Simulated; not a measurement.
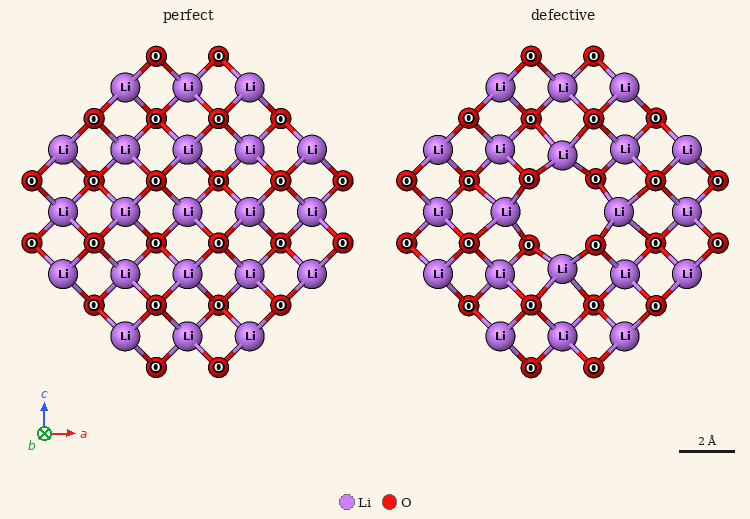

Left: perfect Li2O. Right: the same region with one point defect, after relaxing the atoms in a supercell of 96 sites. A ball-and-stick model of the atoms within 6.0 Å of one point, in a slice 3.4 Å thick across the line of sight, seen along the b axis.

Method: DFT, PBEsol, PAW, plane waves. Settings: plane-wave cutoff 420 eV; k-point mesh 1 × 1 × 1; mesh shifted by (0.25, 0.25, 0.25); collinear spin. Fermi-Dirac smearing of 0.01 eV. The axes drawn are those of the host's conventional cell.

What kind of defect was made?

Answer. A lithium atom is taken out (a vacancy).

The charge state of the cell is 0.

How does the lattice respond?

Answer. Around the empty Li site the host had 4 O at 1.98 Å, 6 Li at 2.29 Å; after relaxation the nearest atoms are 6 Li at 2.08 to 2.10 Å, 4 O at 2.12 Å. Of the host's atoms, a lithium atom moves furthest from its site, by 0.21 Å. The cell's net moment is 0.99 μB.

A run of the PBEsol relaxation behind this (95 atoms in its input) took 8.7 s on one NVIDIA GB300 GPU, with 8 threads of Arm Neoverse V2. The machine was shared, so the time is rough. The program was a development build.
